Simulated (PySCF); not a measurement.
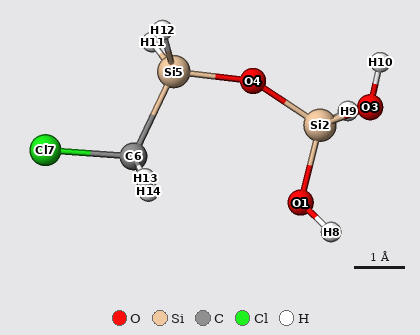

*The input geometry (ball-and-stick view, seen on its broad side; atoms are numbered from 1 in the order of the input).*

**Spin–spin coupling calculation, with input and output: CH$_{7}$ClO$_{3}$Si$_{2}$**

CH$_{7}$ClO$_{3}$Si$_{2}$, SMILES O[SiH](O)O[SiH2]CCl, computed with WP04/cc-pVDZ indirect spin-spin coupling, non-relativistic, gas phase (PySCF 2.14.0).

Some settings of this run were made unusual or wrong on purpose. The geometry comes from this level: GFN2-xTB. Figures and captions count atoms from 1; the log counts them from 0 in places.

The input:
```
{"job": {"kind": "j", "xc": "WP04", "basis": "cc-pVDZ", "grid": 0, "scf": {"max_cycle": 96}}, "charge": 0, "multiplicity": 1}
O     -1.432753     0.273204    -1.507735
Si    -1.501109    -0.887260    -0.385562
O     -2.812602    -0.590707     0.523942
O     -0.158214    -0.822880     0.521765
Si     1.306404    -0.251274     0.892922
C      1.714811     1.210938    -0.264808
Cl     3.404166     1.737898    -0.045593
H     -2.238739     0.694135    -1.793902
H     -1.515110    -2.213813    -0.972961
H     -2.935571    -1.041326     1.353739
H      2.245884    -1.346860     0.674345
H      1.224118     0.208279     2.278413
H      1.094501     2.084022    -0.071880
H      1.603536     0.945171    -1.314458
```

The first line tells a small driver script what to run in PySCF; the rest is the geometry in Å.

Run as:
```bash
OMP_NUM_THREADS=1 python <driver script> task.json out
```

Output:
```
final grid: 13560 points
cycle   1  E = -1322.8818980701  dE =  1.080e+00  |g| = 1.636e+00  |ddm| = 7.830e+00
cycle   2  E = -1321.9877564735  dE =  8.941e-01  |g| = 2.659e+00  |ddm| = 5.530e+00
cycle   3  E = -1323.3661619057  dE = -1.378e+00  |g| = 2.001e-01  |ddm| = 3.449e+00
cycle   4  E = -1323.3718321897  dE = -5.670e-03  |g| = 1.392e-01  |ddm| = 5.275e-01
cycle   5  E = -1323.3754996526  dE = -3.667e-03  |g| = 3.236e-02  |ddm| = 2.061e-01
cycle   6  E = -1323.3757273737  dE = -2.277e-04  |g| = 4.519e-03  |ddm| = 6.664e-02
cycle   7  E = -1323.3757332065  dE = -5.833e-06  |g| = 7.722e-04  |ddm| = 1.265e-02
cycle   8  E = -1323.3757333433  dE = -1.368e-07  |g| = 2.164e-04  |ddm| = 1.565e-03
cycle   9  E = -1323.3757333525  dE = -9.185e-09  |g| = 1.144e-04  |ddm| = 4.360e-04
cycle  10  E = -1323.3757333550  dE = -2.569e-09  |g| = 1.654e-05  |ddm| = 1.736e-04
cycle  11  E = -1323.3757333551  dE = -5.798e-11  |g| = 3.326e-06  |ddm| = 2.958e-05
converged SCF energy = -1323.3757333551

Indirect spin-spin couplings (Hz)
  i      j    bonds     total        FC       PSO       DSO        SD
  0 O    1 Si   1     -3.183     1.876    -5.423     0.074     0.290
  0 O    4 Si   3     -0.206    -0.189    -0.006    -0.006    -0.006
  0 O    7 H    1    -89.607   -77.043   -12.002    -0.562         -
  0 O    8 H    2    -11.212   -11.527     0.122     0.192         -
  0 O    9 H    3     -0.201    -0.518    -0.135     0.452         -
  0 O   12 H    5     -0.160    -0.109     0.099    -0.151         -
  0 O   13 H    5     -0.295    -0.222     0.154    -0.228         -
  1 Si   2 O    1     -6.435    -1.394    -5.378     0.072     0.266
  1 Si   3 O    1      2.428     6.863    -4.746     0.103     0.209
  1 Si   4 Si   2     -5.042    -5.290     0.139    -0.038     0.146
  1 Si   5 C    3      0.216     0.223     0.004    -0.010    -0.001
  1 Si   7 H    2     -2.039    -2.881     0.478     0.449    -0.085
  1 Si   8 H    1   -289.536  -289.616     1.177    -0.575    -0.522
  1 Si   9 H    2     -1.642    -2.518     0.503     0.463    -0.090
  1 Si  10 H    3     -2.051    -2.099    -0.092     0.171    -0.029
  1 Si  11 H    3     -1.936    -1.996    -0.103     0.200    -0.036
  2 O    4 Si   3     -0.074    -0.111     0.028    -0.027     0.036
  2 O    7 H    3      0.280     0.268     0.053    -0.042         -
  2 O    8 H    2     -8.564    -8.960     0.184     0.211         -
  2 O    9 H    1    -89.343   -76.652   -12.149    -0.542         -
  2 O   10 H    4     -0.157    -0.263    -0.062     0.168         -
  3 O    4 Si   1     -4.217    -0.137    -4.406     0.083     0.243
  3 O    5 C    2     -1.145    -1.322     0.193    -0.016         -
  3 O    7 H    3     -0.844    -1.061    -0.148     0.366         -
  3 O    8 H    2    -16.849   -17.082     0.193     0.040         -
  3 O    9 H    3      0.360     0.360     0.008    -0.008         -
  3 O   10 H    2     -7.059    -7.111    -0.001     0.052         -
  3 O   11 H    2     -7.402    -7.446    -0.003     0.047         -
  3 O   12 H    3      0.144     0.178    -0.004    -0.029         -
  3 O   13 H    3      0.089     0.152     0.010    -0.073         -
  4 Si   5 C    1    -69.314   -68.737     0.995    -0.131    -1.442
  4 Si   7 H    4      0.212     0.073    -0.179     0.313     0.006
  4 Si   8 H    3     -2.439    -2.491    -0.118     0.212    -0.042
  4 Si  10 H    1   -232.776  -233.113     1.168    -0.393    -0.439
  4 Si  11 H    1   -228.264  -228.632     1.181    -0.390    -0.423
  4 Si  12 H    2      4.000     3.995     0.101     0.009    -0.105
  4 Si  13 H    2      4.444     4.465     0.083     0.001    -0.105
  5 C   10 H    2      6.773     6.922    -0.050    -0.099         -
  5 C   11 H    2      7.470     7.620    -0.054    -0.095         -
  5 C   12 H    1    148.206   147.200    -0.014     1.019         -
  5 C   13 H    1    149.273   148.284    -0.039     1.029         -
  7 H    8 H    3     -0.924     0.289     1.091    -2.303         -
  7 H    9 H    4     -1.241    -0.189     1.663    -2.714         -
  7 H   10 H    5     -0.771    -0.006     0.844    -1.609         -
  7 H   11 H    5     -0.510     0.112     0.675    -1.297         -
  8 H    9 H    3     -1.649    -0.844     0.685    -1.490         -
  8 H   10 H    4     -0.190    -0.129     0.087    -0.148         -
  8 H   11 H    4     -0.348     0.497     0.534    -1.380         -
  8 H   12 H    5     -0.572     0.015     0.440    -1.027         -
  9 H   10 H    5     -0.530    -0.028     0.344    -0.846         -
  9 H   12 H    6     -0.242    -0.000     0.338    -0.579         -
  9 H   13 H    6     -0.482    -0.002     0.567    -1.048         -
 10 H   11 H    2     14.624    16.332     0.449    -2.157         -
 10 H   12 H    3      3.999     5.271     0.927    -2.199         -
 10 H   13 H    3     -0.134    -0.104     0.197    -0.227         -
 11 H   12 H    3      0.629     0.473     0.071     0.086         -
 11 H   13 H    3      4.001     5.248     0.908    -2.154         -
 12 H   13 H    2    -13.220   -13.518     1.877    -1.579         -
```

What the run reported:

```tsv
quantity	value
outcome	converged
total energy	−1323.375733 hartree
HOMO	−8.90 eV
LUMO	−1.37 eV
dipole moment	2.95 D
hardware	1 CPU thread, shared host
wall time	23 s
peak memory	0.8 GiB
```

Some settings of this run were drawn to be unusual or wrong; see grid = 0. It converged; results that depend on the unusual settings are not reference values.

Hardware used: one thread of Arm Neoverse V1. The machine was shared with other jobs.
